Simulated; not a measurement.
# λ, α²F and ρ(T) of AgIr in the L11 ordering, part 2 of 3

How good a conductor is AgIr in the L11 ordering when only phonons scatter, and how much computing does the answer need?

DFT PBE, scalar-relativistic, plane waves, PAW.

So far. Step 2 (Relaxation): The largest force is now zero by symmetry and the largest stress component 0.0033 GPa. Step 3 (Tight relaxation): The largest force is now zero by symmetry and the largest stress component 0.0050 GPa, small enough for phonons. The relaxed cell has a = 2.757, c = 14.446 Å (conventional setting).

The structure was built from a prototype and need not be the compound's stable phase.

## 4. Lattice stability: q 2×2×2, k 6×6×6

Before any scattering is computed, the phonons show whether the structure is a minimum.

File input.yaml:

```yaml
crystal:
  lattice:
    - [4.0799573408, 2.1303084456, 2.1303084456]
    - [2.1303084456, 4.0799573408, 2.1303084456]
    - [2.1303084456, 2.1303084456, 4.0799573408]
  atoms:
    - { symbol: Ag, position: [0.0, 0.0, 0.0] }
    - { symbol: Ir, position: [0.5, 0.5, 0.5] }
kpoints:
  mp_grid: { grid: [6, 6, 6] }
hamiltonian:
  xc: pbe
scf:
  occupations: { method: methfessel_paxton, width: 0.2 }
output:
  eigenvalues: true
phonons:
  method: dfpt
  qmesh: [2, 2, 2]
  temperatures: { t_max: 1000, t_step: 50 }
  qpath:
    path:
      - [[0.0, 0.0, 0.0], [0.5, 0.5, 0.5], [0.81511957, 0.18488043, 0.5]]
      - [[0.5, -0.18488043, 0.18488043], [0.5, 0.0, 0.0], [0.0, 0.0, 0.0], [0.34244021, -0.34244021, 0.0]]
      - [[0.65755979, 0.0, 0.34244021], [0.5, 0.0, 0.5], [0.0, 0.0, 0.0]]
    npoints: 10
```

Launch:

```sh
> dft run input.yaml --threads 4 --pin off --max-ram 8192MiB --backend cpu --events-out ev --progress --plain --runs-dir out
```

Numbers of over 12 decimals in the logs are rounded to 6 here.

What it wrote:

```text
[...]
Crystal: 2 atoms, lattice volume = 31.704 Å³
Basis set: ecut = 420 eV, 623 PW (Γ), exchange–correlation on 72×72×72 points (8 copies of the dense FFT grid, shifted against one another)
Bands: 22, of which v1, the nominal top of the filled ones, is band 18 counted from 1 (17 counted from 0)
Symmetry: 12 space group operations
k-points: 32 of 216
[...]
SCF iter   1: F=—  HF=-19525.156287 eV  |F-HF|=—  |Δ(HF+E_count)|=         —  Δρ=1.25e-2  dr2=6.90e-2  ethr=1.77e-3  ⟨swp⟩=4.2  Hψ=2580  notcnv=0
[...]
SCF iter  11: F=-19525.138983 eV  HF=-19525.138983 eV  |F-HF|=0.00e0  |Δ(HF+E_count)|=    0.00e0  S|Δr|=    0.00e0  Δρ=4.66e-8  dr2=5.90e-13  ethr=1.00e-12  ⟨swp⟩=5.2  Hψ=2906  notcnv=0
SCF 1 converged in 11 iterations: F = -19525.138983 eV  dr2 = 5.90e-13
[...]
SCF iter   1: F=—  HF=-19525.138983 eV  |F-HF|=—  |Δ(HF+E_count)|=         —  Δρ=1.82e-7  dr2=6.77e-12  ethr=9.17e-9  ⟨swp⟩=3.5  Hψ=4738  notcnv=0
eigensolver tolerance schedule: the retry pair's looser diagonalisation over-reported the residual by 487688.95 of it (diagonalisation noise at an unbounded share of the residual, at the tolerance the schedule requests for it); recorded, not acted on — ethr = c·dr2/N_el stays at c = 1.0e-1
[...]
SCF iter   2: F=-19525.138983 eV  HF=-19525.138983 eV  |F-HF|=0.00e0  |Δ(HF+E_count)|=   3.29e-9  S|Δr|=    0.00e0  Δρ=1.01e-7  dr2=1.86e-12  ethr=1.00e-12  ⟨swp⟩=6.0  Hψ=2930  notcnv=0
SCF 2 converged in 2 iterations: F = -19525.138983 eV  dr2 = 1.86e-12
phonons: the bands overlap, so this run is a metal and interpolates without the dipole-dipole term. If the crystal is really an insulator or semiconductor, its LO-TO splitting is missing
NSCF: frozen V_eff on 32 k-points
WARN: eigensolver did not converge in 2 slots of this pass, the one above among them; of largest residual over every band (k=4): 1 band(s) unlocked (lowest unlocked band 21, counted from 0; max residual 2.92e-5 eV among the unlocked bands, 2.92e-5 eV over every band); of lowest unlocked band (k=4): band 21
[...]
DFPT response loops at q = (0, 0, 0) (fractional): preconditioner auto → Kerker (q_TF=auto, 2.787 Å⁻¹) (partly filled bands, converged f_vac=0.000); β = 1.00, the filter's whole step (`scf.mixing.beta` (0.50) is not read by the response loops under this deck's `scf.mixing.preconditioner`; to damp them name `kerker` or `kerker_dos`, under which they read `scf.mixing.beta`, and type it under 1.00, their step now; both keys bind the ground state too); Broyden in place of MSR1
[...]
SCF converged after 11 iterations
Stability not checked: this state was not tested for a lower state beside it, because cold or Methfessel-Paxton smearing, or corrected tetrahedra, fill the levels in a way that the test cannot read (fill_not_monotonic; see scf.lower_state_search)
Free energy (F): -19525.138983 eV
[...]
Internal energy: -19525.134465 eV  (E = F + TS)
E sigma→0 (E₀):  -19525.137854 eV
Entropy (-TS):   -0.004519 eV (-2.259 meV/atom)
Fermi energy:    20.360905 eV
Step filling:    the computed levels leave a gap of 0.0091 eV = 0.0 smearing widths at the electron count; against every level under it full and every level over it empty, smearing changes F+E_penalty+E_count by -1.710 meV and its σ→0 estimate by -0.580 meV
[...]
--- Band table (eV; the first three rows and the last of 32) ---
  k-point 0: bands = [... 14 lower, 16.7095, 18.0860, 18.0860, 19.6751, 20.6497, 20.6497, 25.0653, 35.0649]
  k-point 1: bands = [... 14 lower, 16.7580, 17.5197, 18.2777, 18.7578, 20.3814, 22.8153, 25.3793, 35.1725]
  k-point 2: bands = [... 14 lower, 17.2359, 17.2704, 19.0962, 19.8401, 20.6243, 24.3258, 27.7577, 29.6831]
  k-point 31: bands = [... 14 lower, 17.0476, 17.0476, 17.7608, 17.7608, 20.3942, 20.3942, 30.9715, 32.6673]
--- Phonons (Γ-DFPT): 2 representative perturbations + reference (Σ response iterations 6) ---
  ASR residual: 2.713e-5 → 0.000e0 eV/Å²; symmetrization residual: 2.421e-5 eV/Å²
  ASR residual per site (eV/Å²): 1.94e-5 2.71e-5
  Γ frequencies (cm⁻¹): 0.00 0.00 0.00 71.42 71.42 184.74
--- Phonons (arbitrary-q DFPT): 4 irreducible q on the 2×2×2 mesh ---
  q = [0.0000, 0.0000, 0.0000] (star 1, of the zone-centre solve; hermiticity 1.29e-5, symmetrization 4.86e-13): -0.00 -0.00 0.00 71.42 71.42 184.74
  q = [0.0000, 0.0000, -0.5000] (star 3, 4 solved perturbations in 360 linear systems a pass and spin channel, the states on 112 of 216 k-point pairs; hermiticity 8.22e-7, symmetrization 4.17e-13): -113.27 65.33 98.72 127.12 128.67 224.03
[...]
q = [-0.5000, -0.5000, -0.5000] (star 1, 2 solved perturbations on 68 of 216 k-point pairs; hermiticity 1.59e-12, symmetrization 3.01e-12): 42.84 42.84 63.84 63.84 112.61 152.35
  sum rule: each row above includes the acoustic sum rule's correction from the zone centre's row sums; it moved no ω² by more than (0.26 cm⁻¹)²
  mesh force constants: q→R imaginary residual 1.80e-17; ASR residual 2.713e-5 → 0.000e0 eV/Å²; symmetrization residual 5.329e-15 eV/Å²
  interpolated dispersion: 73 rows × 6 modes
  density of states and harmonic sums: on the 26×26×26 q-mesh, interpolated from the force constants of a 2×2×2 supercell (no non-analytic term)
  largest difference from the sums on the solved wave vectors: F 3.36e-2 eV, S 4.20e-5 and C_V 9.06e-6 eV/K
  zero-point energy: 0.036536 eV/cell   skipped modes (ω ≤ 0): 1666, of them read as no rigid motion or as one in doubt: 1663 (1.027e0 modes/cell left out, lowest -120.24 cm⁻¹)   left out of the sums: 1.71e-1 of the cell's modes: C_V's classical limit lies that fraction below 3 k_B per atom; for a crystal, a wire or a layer, F and S can be off by more, and a phonons.interpolated_qmesh denser along its periods is the remedy for the sampling
```

It took 24 s on 4 threads of Intel Xeon Platinum 8488C (Sapphire Rapids), shared host; peak memory 0.7 GiB; 92 s of CPU time.

Numbers from this step:

| Quantity | Value |
| --- | --- |
| share of imaginary modes in the plain interpolation between solved wavevectors | 0.17 |
| highest frequency, solved or plainly interpolated | 226.5 cm⁻¹ |

Solved on the 2×2×2 mesh alone; all other wavevectors are interpolated. Phonon branches along the path, in cm⁻¹:

| point | branch 1 | branch 2 | branch 3 | branch 4 | branch 5 | branch 6 |
| --- | --- | --- | --- | --- | --- | --- |
| Γ | 0 | 0 | 0 | 71 | 71 | 185 |
| T | 43 | 43 | 64 | 64 | 113 | 152 |
| H2 | -74 | -18 | 65 | 135 | 185 | 200 |
| jump to H0 | -74 | -18 | 65 | 135 | 185 | 200 |
| L | -113 | 65 | 99 | 127 | 129 | 224 |
| Γ | 0 | 0 | 0 | 71 | 71 | 185 |
| S0 | -69 | -32 | 64 | 135 | 188 | 198 |
| jump to S2 | -69 | -32 | 64 | 135 | 188 | 198 |
| F | -120 | 70 | 88 | 132 | 144 | 226 |
| Γ | 0 | 0 | 0 | 71 | 71 | 185 |

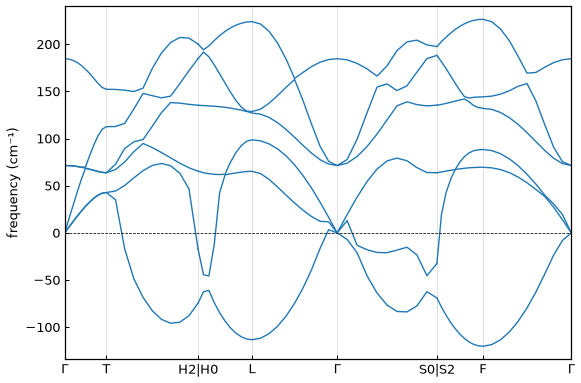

Phonon branches along the path.

Lowest modes at the softest wavevector of the mesh. The modes at q = (0.500, 0.000, 0.500) (shares of kinetic energy by element, %) (negative means imaginary):

| mode | frequency (cm⁻¹) | Ag % | Ir % |
| --- | --- | --- | --- |
| 1 | -120.2 | 10 | 90 |
| 2 | 69.6 | 10 | 90 |
| 3 | 88.4 | 20 | 80 |
| 4 | 132.1 | 80 | 20 |
| 5 | 144.2 | 83 | 17 |
| 6 | 226.5 | 97 | 3 |

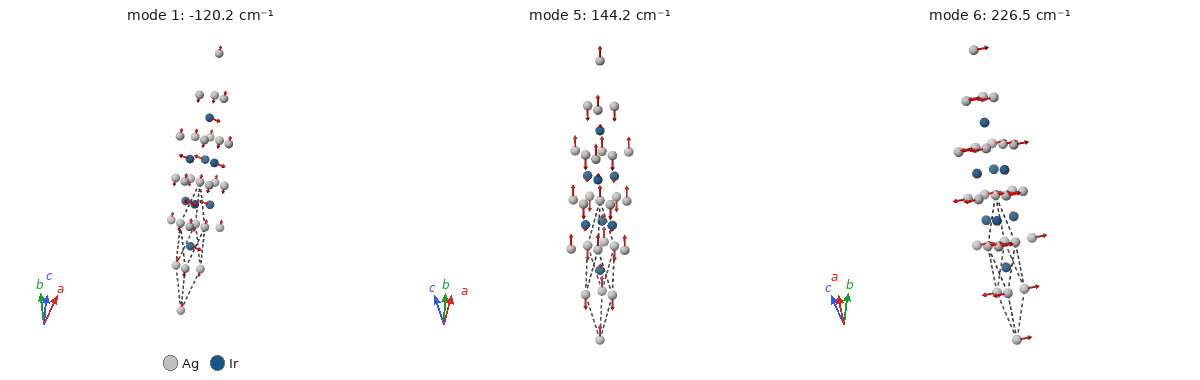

Displacement patterns of modes 1, 5 and 6 at q = (0.500, 0.000, 0.500); arrows are exaggerated. 2×2×2 cells are drawn. The axes are those of the cell as run, not the conventional ones. Some periodic images of atoms are drawn too.

Among the solved wavevectors the lowest mode, translations apart, is -120 cm⁻¹, imaginary.

## 5. Phonons by linear response: q 3×3×3, k 9×9×9

An imaginary mode on so few k-points may come from the sampling, so the phonons are repeated with another q and k mesh.

input.yaml, as its differences from that of step 4:

```diff
@@ -9,3 +9,3 @@
 kpoints:
-  mp_grid: { grid: [6, 6, 6] }
+  mp_grid: { grid: [9, 9, 9] }
 hamiltonian:
@@ -18,3 +18,3 @@
   method: dfpt
-  qmesh: [2, 2, 2]
+  qmesh: [3, 3, 3]
   temperatures: { t_max: 1000, t_step: 50 }
```

What it wrote:

```text
[...]
Crystal: 2 atoms, lattice volume = 31.704 Å³
Basis set: ecut = 420 eV, 623 PW (Γ), exchange–correlation on 72×72×72 points (8 copies of the dense FFT grid, shifted against one another)
Bands: 22, of which v1, the nominal top of the filled ones, is band 18 counted from 1 (17 counted from 0)
Symmetry: 12 space group operations
k-points: 85 of 729
[...]
SCF iter   1: F=—  HF=-19525.143624 eV  |F-HF|=—  |Δ(HF+E_count)|=         —  Δρ=9.37e-3  dr2=4.54e-2  ethr=1.77e-3  ⟨swp⟩=4.2  Hψ=6814  notcnv=0
[...]
SCF iter  10: F=-19525.132331 eV  HF=-19525.132331 eV  |F-HF|=0.00e0  |Δ(HF+E_count)|=  2.22e-10  S|Δr|=    0.00e0  Δρ=1.60e-7  dr2=9.11e-12  ethr=1.00e-12  ⟨swp⟩=4.3  Hψ=8809  notcnv=0
SCF 1 converged in 10 iterations: F = -19525.132331 eV  dr2 = 9.11e-12
[...]
SCF iter   2: F=-19525.132331 eV  HF=-19525.132331 eV  |F-HF|=7.28e-12  |Δ(HF+E_count)|=   4.15e-9  S|Δr|=    0.00e0  Δρ=1.53e-7  dr2=4.60e-12  ethr=1.00e-12  ⟨swp⟩=3.3  Hψ=8057  notcnv=0
SCF 2 converged in 2 iterations: F = -19525.132331 eV  dr2 = 4.60e-12
[...]
SCF converged after 10 iterations
[...]
Free energy (F): -19525.132331 eV
[...]
Internal energy: -19525.127727 eV  (E = F + TS)
E sigma→0 (E₀):  -19525.131180 eV
Entropy (-TS):   -0.004603 eV (-2.302 meV/atom)
Fermi energy:    20.338353 eV
[...]
--- Band table (eV; the first three rows and the last of 85) ---
  k-point 0: bands = [... 14 lower, 16.7081, 18.1134, 18.1134, 19.6706, 20.6603, 20.6603, 25.0631, 35.0768]
  k-point 1: bands = [... 14 lower, 16.7393, 17.7795, 18.4075, 18.7625, 20.5341, 21.9861, 25.1464, 35.7072]
  k-point 2: bands = [... 14 lower, 16.7491, 17.5742, 17.9301, 19.3264, 20.2179, 23.4519, 25.9382, 33.4074]
  k-point 84: bands = [... 14 lower, 16.9605, 17.5602, 17.8894, 18.1691, 20.3483, 20.3871, 31.3791, 32.8523]
[...]
ASR residual: 6.376e-5 → 0.000e0 eV/Å²; symmetrization residual: 2.230e-5 eV/Å²
  ASR residual per site (eV/Å²): 3.05e-5 6.38e-5
  Γ frequencies (cm⁻¹): 0.00 0.00 0.00 76.08 76.08 185.35
--- Phonons (arbitrary-q DFPT): 6 irreducible q on the 3×3×3 mesh ---
[...]
interpolated dispersion: 73 rows × 6 modes
[...]
zero-point energy: 0.044789 eV/cell   skipped modes (ω ≤ 0): 3   left out of the sums: 2.54e-5 of the cell's modes: C_V's classical limit lies that fraction below 3 k_B per atom; for a crystal, a wire or a layer, F and S can be off by more, and a phonons.interpolated_qmesh denser along its periods is the remedy for the sampling
```

Elapsed: 3.9 min, on 4 threads; peak memory 1.6 GiB.

This step gave:

| Item | Value |
| --- | --- |
| zero point energy | 0.04479 eV/cell |
| share of imaginary modes in the plain interpolation between solved wavevectors | 0 |
| highest frequency, solved or plainly interpolated | 226.1 cm⁻¹ |
| Debye temperature (second moment) | 240 K |

Solved on the 3×3×3 mesh alone; all other wavevectors are interpolated. The phonon branches at the labelled points (cm⁻¹):

| point | branch 1 | branch 2 | branch 3 | branch 4 | branch 5 | branch 6 |
| --- | --- | --- | --- | --- | --- | --- |
| Γ | 0 | 0 | 0 | 76 | 76 | 185 |
| T | 43 | 43 | 62 | 62 | 113 | 152 |
| H2 | 87 | 92 | 116 | 147 | 184 | 198 |
| jump to H0 | 87 | 92 | 116 | 147 | 184 | 198 |
| L | 70 | 91 | 126 | 128 | 141 | 224 |
| Γ | 0 | 0 | 0 | 76 | 76 | 185 |
| S0 | 86 | 94 | 117 | 146 | 188 | 195 |
| jump to S2 | 86 | 94 | 117 | 146 | 188 | 195 |
| F | 69 | 85 | 112 | 129 | 169 | 226 |
| Γ | 0 | 0 | 0 | 76 | 76 | 185 |

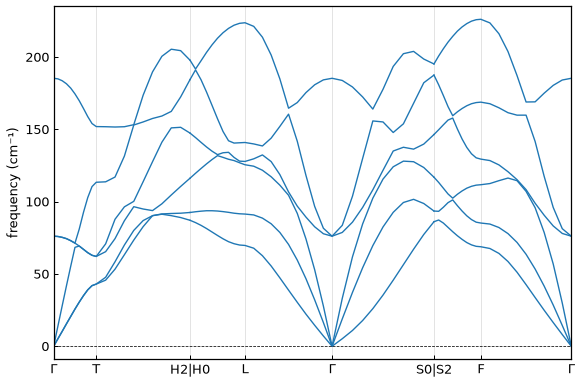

Phonon branches along the path.

Lowest modes at the softest wavevector of the mesh. Modes at q = (0.333, 0.333, 0.333), with each element's share of the kinetic energy:

| mode | frequency (cm⁻¹) | Ag % | Ir % |
| --- | --- | --- | --- |
| 1 | 33.6 | 22 | 78 |
| 2 | 33.6 | 22 | 78 |
| 3 | 67.8 | 78 | 22 |
| 4 | 67.8 | 78 | 22 |
| 5 | 88.9 | 25 | 75 |
| 6 | 166.3 | 75 | 25 |

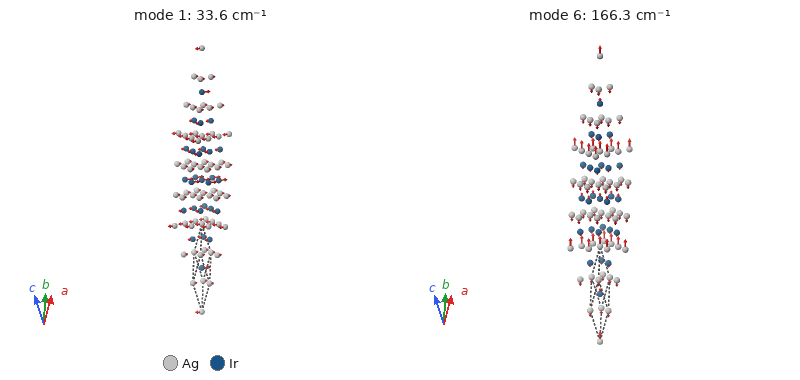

Displacement patterns of modes 1 and 6 at q = (0.333, 0.333, 0.333); arrows are exaggerated. 3×3×3 cells are drawn. The axes are those of the cell as run, not the conventional ones. Some periodic images of atoms are drawn too.

Among the solved wavevectors the lowest mode, translations apart, is 33.6 cm⁻¹, so these are real on this k mesh. This mesh lacks the wavevector at which the coarser one was unstable.

(Part 2 of 3 ends here.)

[Logs are printed without paths, hosts, clocks, repeated set-up lines and the standing remarks that a program may print on its own settings, such as how far it seeks lower states.]

[Hosts, paths, dates, database ids (printed as entryN), source tags and the programs' standing remarks are cut or masked in the printed files.]
